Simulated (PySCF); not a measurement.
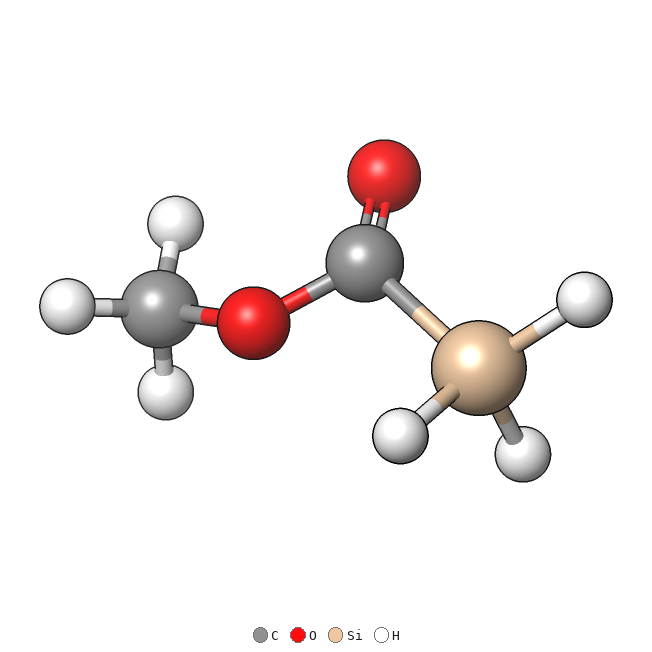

Geometry: an image of a reaction path computed with GFN2-xTB, not a minimum. Level of theory: PBE0/pcSseg-1, gas phase (PySCF 2.14.0).

What does the calculation give?

The species is C₂H₆O₂Si (`COC(=O)[SiH3]`).
- dipole moment: 2.03 D
- HOMO energy (Kohn–Sham orbital): −7.73 eV
- LUMO energy (Kohn–Sham orbital): −0.48 eV
- HOMO–LUMO gap: 7.25 eV

The PBE0/pcSseg-1 NMR shielding run behind this (11 atoms in its input) took 5.6 s (wall time) on one thread of Arm Neoverse V2, with a peak memory of 0.59 GiB. The host was shared, so the time is rough.
